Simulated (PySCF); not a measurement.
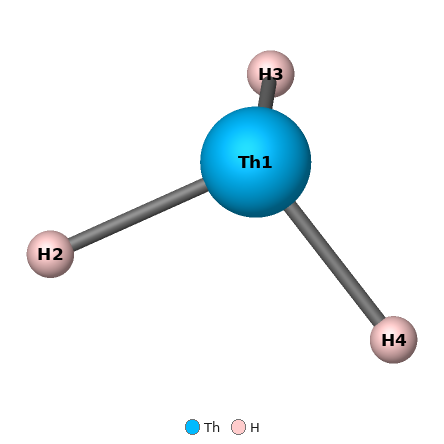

The species has charge +1 and is a spin singlet. Harmonic vibrations computed with RKS-based PBE0, Th Stuttgart RSC 1997 with ECP60, H def2-TZVP; scalar-relativistic core potentials; density fitting (PySCF 2.14.0) at a stationary point of the same level.

Q: How many imaginary frequencies does it have?

A: A minimum: no imaginary frequency, and the lowest mode lies at 406 cm⁻¹.

Q: List the wavenumbers.

A: 6 modes: 406, 509, 509, 1663, 1663, 1719 cm⁻¹.

The search tried a few shapes and spins; others may lie lower.

Cost: the PySCF run behind this (4 atoms in its input) took 61 s of wall time on 2 threads of Arm Neoverse N1. The host was shared with other jobs, which can slow a run.
